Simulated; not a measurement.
# Relaxation around In on the P site in InP

In on the P site in InP, a crystal with space group F4̄3m: charge state −2, in a supercell of 54 atoms. The atoms were relaxed with r²SCAN.

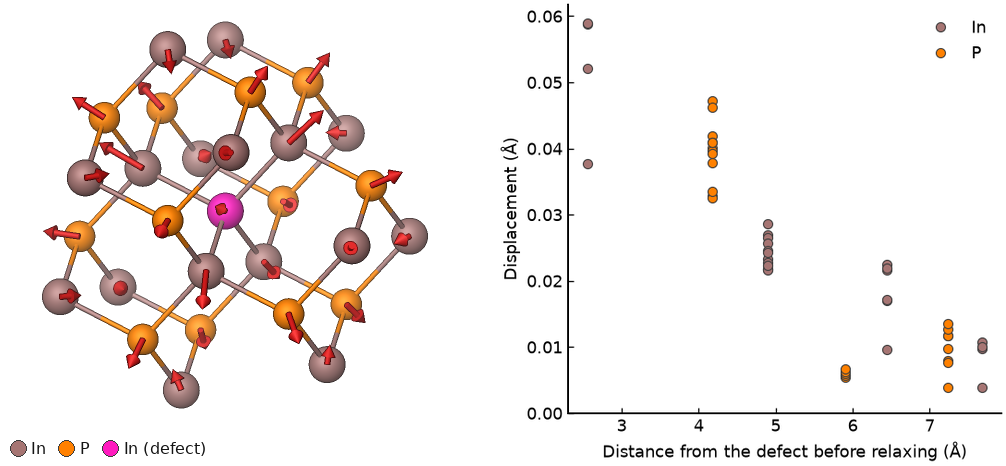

Left: the surroundings of the defect before relaxing, with arrows 25 times as long as the displacements. Right: how far each other atom moves.

The nearest neighbours of the In atom are four In. Their distance from it grows from 2.56 to 2.61 Å on average. The largest displacement of another atom is 0.06 Å; beyond 6.3 Å, half the shortest distance between a defect and its periodic image, no atom moves by more than 0.03 Å.

Cost of the run (relaxation of atoms, r2SCAN, In14P13, 54 atoms, charge -2, k-mesh 2×2×2, cutoff 500 eV): 8.6 min of wall time on 4 threads of Arm Neoverse V2, shared host.
